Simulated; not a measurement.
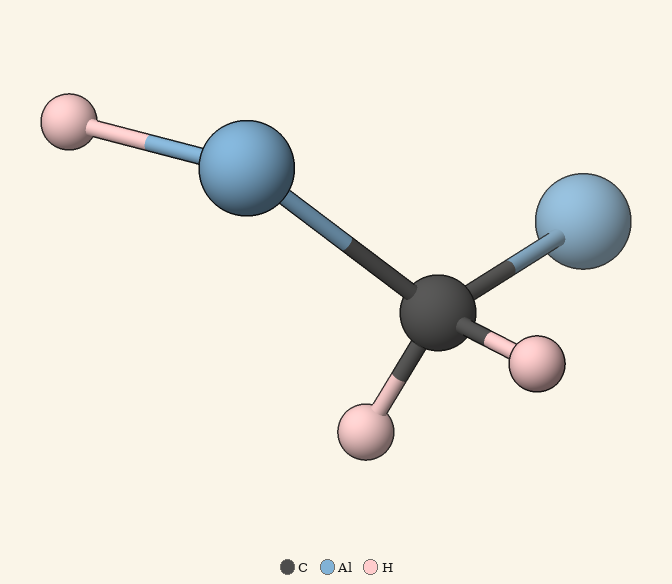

A ball-and-stick model of a molecule.

State: neutral, doublet.

**Give the formula.**

CH3Al2, 6 atoms: 1 carbon, 3 hydrogen and 2 aluminium.

**What is the point group of this geometry?**

C1.

**Count the bonded pairs by element.**

2 C–Al, 2 C–H, 1 Al–H. Sticks follow a distance rule.

**How many sets of symmetry-equivalent atoms are there?**

6: 1 C, 1 Al, 1 Al, 1 H, 1 H, 1 H.

The parts below concern this one geometry. Atoms keep their numbers from picture to picture. The geometry was computed by an optimisation with PBE0-D4/def2-TZVP. No frequency run is at hand to confirm it as a minimum.

Geometry

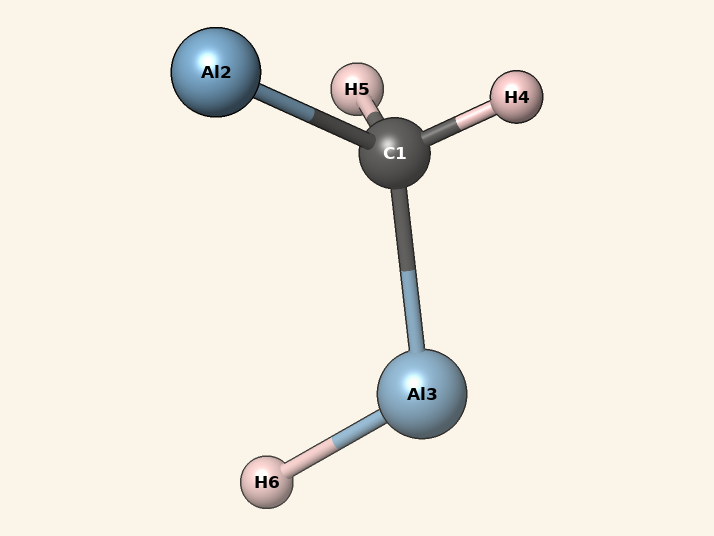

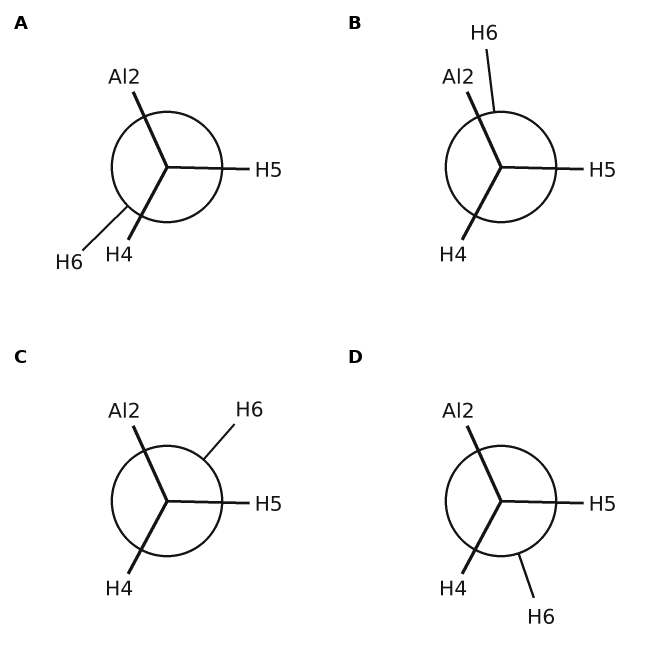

Depth is shown by fading: the farther an atom, the more it takes the colour of the background. Bonds that would overlap in a projection are set slightly apart. No frequency run is at hand to confirm it as a minimum.

**Which Newman projection shows the view along C1–Al3, with C1 in front?**

C. The torsion angle Al2–C1–Al3–H6 is 65°, synclinal (gauche).

Dipole moment

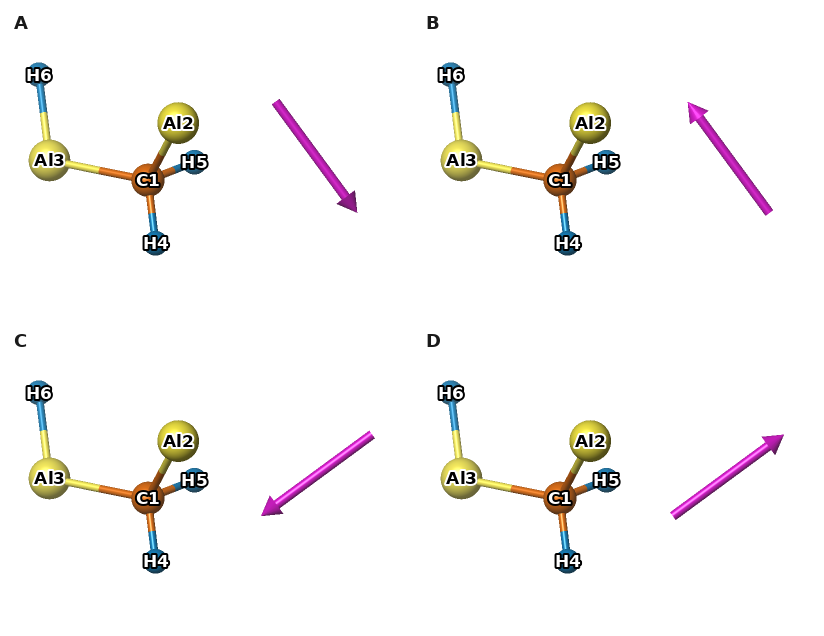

The same molecule four times, each with an arrow. No frequency run is at hand to confirm it as a minimum. Properties computed with UKS PBE0-D4/def2-TZVP.

**Which arrow points along the dipole moment, from the negative to the positive end?**

A. The dipole moment is 1.01 D; it points from the side of H6 to the side of H4 (the outermost atoms at the two ends).

Electronic properties

No frequency run is at hand to confirm it as a minimum. Properties computed with UKS PBE0-D4/def2-TZVPP.

Predict the main results.

- HOMO energy (Kohn–Sham orbital): −5.10 eV
- ⟨S²⟩ of the determinant: 0.754

Charges

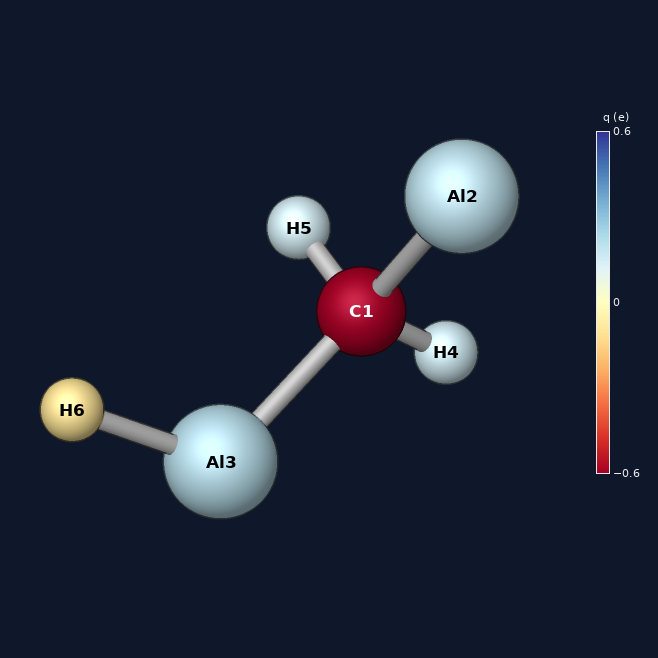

Atoms are coloured by their Mulliken charges. No frequency run is at hand to confirm it as a minimum. Method: UKS PBE0-D4/def2-TZVP.

**Which atom carries the highest charge (most positive or least negative)?**

Al3 (0.20 e).

**And the lowest?**

C1 (−0.59 e).

Give the Mulliken charges atom by atom.

```csv
atom,value (e)
C1,−0.59
Al2,0.19
Al3,0.20
H4,0.15
H5,0.14
H6,−0.10
```

Mulliken values depend strongly on the basis set and can even reverse the polarity of a bond.

Wall times with 6 atoms in the input: PBE0-D4/def2-TZVPP, 4.9 s; PBE0-D4/def2-TZVP relaxation, 64 s. They ran on 2 threads of Arm Neoverse V2. Launch command: `dft run in.yaml --threads 2 --pin off --events-out ev --progress --plain --max-ram 4352MiB`. The times give a sense of scale, and aren't a controlled comparison. The hosts were shared, so the times are rough. The program was a development build.
